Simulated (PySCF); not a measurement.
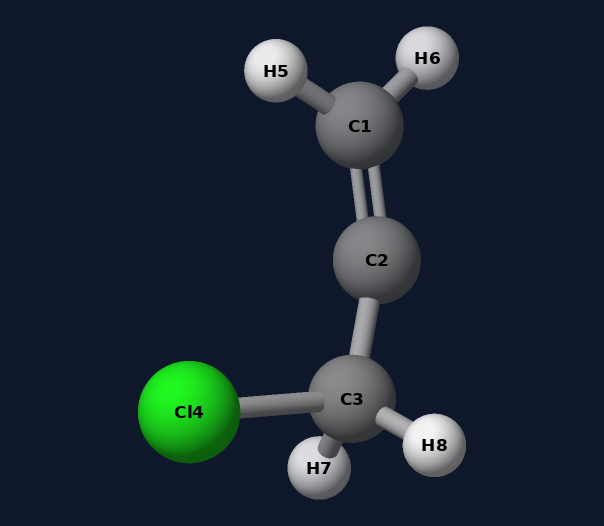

The species is neutral and a spin doublet. The geometry was computed by an optimisation with GFN2-xTB. No frequency run is at hand to confirm it as a minimum. Computed with UKS B3LYP, pcH-1 on C Cl H, non-relativistic (PySCF 2.14.0). Fermi-contact and spin-dipolar terms alone, no spin-orbit part.

Which nucleus has the largest dipolar (anisotropic) hyperfine coupling?

13C at C2: principal values −73.1, −56.1, 129.2 MHz.

List the isotropic and dipolar parts for the nuclei with the largest dipolar parts, one of each equivalent set.

| atom | isotope | a_iso (MHz) | dipolar part (MHz) |
| --- | --- | --- | --- |
| C2 | 13C | 125.2 | −73.1, −56.1, 129.2 |
| Cl4 | 35Cl | 41.5 | −45.7, −44.5, 90.2 |
| C1 | 13C | −34.8 | −14.2, 3.1, 11.1 |
| H7 | 1H | 21.9 | −7.1, −2.0, 9.1 |
| H6 | 1H | 128.2 | −5.1, −3.9, 9.0 |
| C3 | 13C | 67.2 | −8.3, 0.6, 7.6 |
| H5 | 1H | 165.3 | −4.3, −1.8, 6.1 |

Timing: the PySCF run behind this (8 atoms in its input) took 14 s of wall time on one thread of Arm Neoverse V2, with a peak memory of 0.5 GiB. The host was shared with other jobs, which can slow a run.
